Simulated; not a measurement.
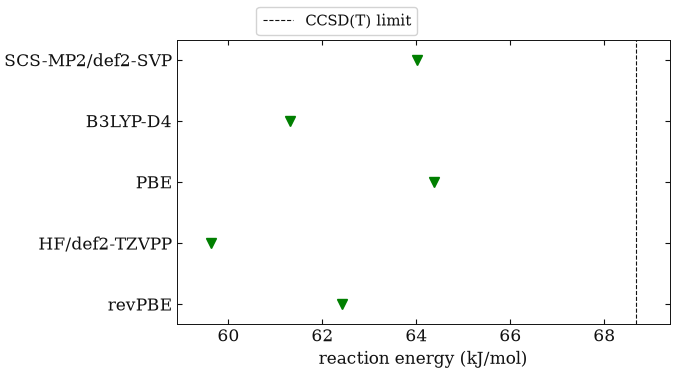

Electronic reaction energy of C₂H₅FO (CC(O)F) → C₂H₅FO (COCF) (SMILES in brackets) at several levels (functionals in def2-TZVPP unless a basis is named), isolated molecules at PBE0-D4 triple-zeta geometries, minima by their frequencies, no zero-point or thermal terms. The line is frozen-core CCSD(T) at the basis limit (MP2 extrapolated from triple and quadruple zeta, plus CCSD(T) less MP2 in a smaller set). No dispersion term is added to PBE and revPBE. The distance of SCS-MP2/def2-SVP to the limit includes basis error.

Q: What range do the values span, the line included?

A: From 59.6 kJ/mol (HF/def2-TZVPP) to 68.7 kJ/mol (CCSD(T) limit).

Q: Give the values.

A:
```
           level  kJ/mol  less CCSD(T) limit
SCS-MP2/def2-SVP    64.0                −4.6
        B3LYP-D4    61.3                −7.4
             PBE    64.4                −4.3
   HF/def2-TZVPP    59.6                −9.0
          revPBE    62.4                −6.2
   CCSD(T) limit    68.7                 0.0
```

Caveats: one conformer of each flexible molecule.
